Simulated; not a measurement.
# Electronic density of states of glassy 45P₂O₅-55ZnO (mol %)

Glassy 45P₂O₅-55ZnO (mol %). The cell has 85 atoms. It was melted and quenched with a classical force field, then relaxed with the functional used here. Computed with PBE (a plane-wave cutoff of 420 eV and the Γ point alone). The curves show what each element contributes.

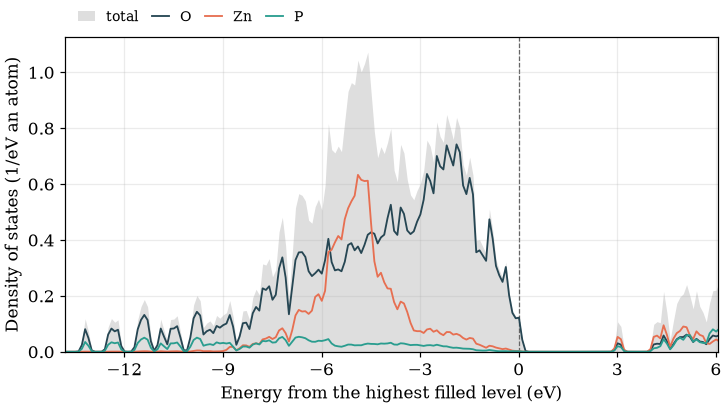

The gap between the highest filled and the lowest empty level is 3.0 eV. Only the Γ point was run; other k-points may narrow this a little. The uppermost 1.5 eV of filled states are almost all O p. Above the gap the curves fall short of the total, since atomic orbitals describe the empty states only in part. The lone peak at 3.0 eV is a single level: the Γ point catches only the bottom of that band, and more k-points would fill the empty stretch above it. PBE as a rule gives too small a gap. Another cell of the same composition would give somewhat different levels, above all at the edges of the gap, where single levels can stand apart from the rest.

Run time: 15 s on 4 threads of AMD EPYC 7R13 (Zen 3), shared host (SCF and DOS, PBE, Zn11P18O56, 85 atoms, k-mesh 1×1×1, cutoff 420 eV).
